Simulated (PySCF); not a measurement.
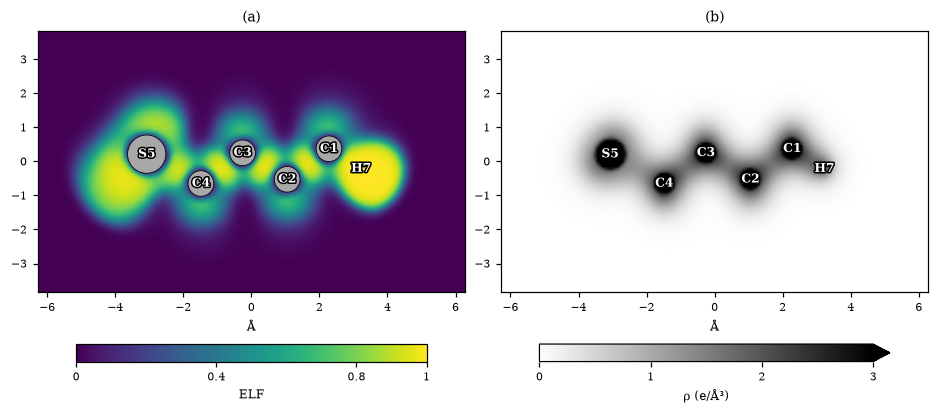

Figure. C5H12S. (a) ELF; (b) electron density on the plane of atoms C1, C2 and C3. Grey discs cover the atomic cores in the ELF map.

Geometry: PBE0-D3(BJ)/def2-SVP.

These are results of PBE0/pcSseg-1, SCF density, gas phase, non-relativistic in PySCF 2.14.0, not measurements.

Input file:

```
{"job": {"xc": "PBE0", "basis": "pcSseg-1", "kind": "nmr", "pop": true}, "charge": 0, "multiplicity": 1}
C     -2.623671    -0.783312    -0.394821
C     -1.639752     0.336745    -0.096686
C     -0.215720     0.016619    -0.534837
C      0.763237     1.140139    -0.235188
S      2.463782     0.849856    -0.791347
C      2.984556    -0.420014     0.379684
H     -3.643123    -0.525403    -0.070329
H     -2.336400    -1.714764     0.119309
H     -2.662860    -1.003024    -1.473754
H     -1.646774     0.559650     0.985074
H     -1.971862     1.265327    -0.594495
H      0.117160    -0.910103    -0.035230
H     -0.191382    -0.197096    -1.616987
H      0.777153     1.377824     0.843045
H      0.456983     2.063122    -0.754374
H      2.892698    -0.066474     1.418537
H      2.422397    -1.357954     0.258945
H      4.044816    -0.624821     0.174271
```

Launched as:

```sh
OMP_NUM_THREADS=1 python ens_run.py task.json out
```

### Read the bonding off the picture.

Atoms in the plane: C, S and H.
C–C (1.52 Å): ρ at the midpoint is about 1.7 e/Å³; the ELF peaks at about 0.95 between the atoms; a shared electron pair.
C–S (1.81 Å): the density is about 1.2 e/Å³ at the midpoint; the ELF peaks at about 0.90 between the atoms (a covalent bond).
C–H (1.10 Å): the density is about 1.9 e/Å³ at the midpoint; the ELF climbs to about 1 towards the hydrogen, as it does in any bond to H (an ordinary covalent bond to hydrogen).
The ELF also peaks beside S5, away from the bonds: lone-pair regions.

Cost: the PBE0/pcSseg-1 NMR shielding run behind this (18 atoms in its input) needed 18 s of wall time on one thread of Intel Xeon 6975P-C, with a peak memory of 1 GiB. The host was shared with other jobs.
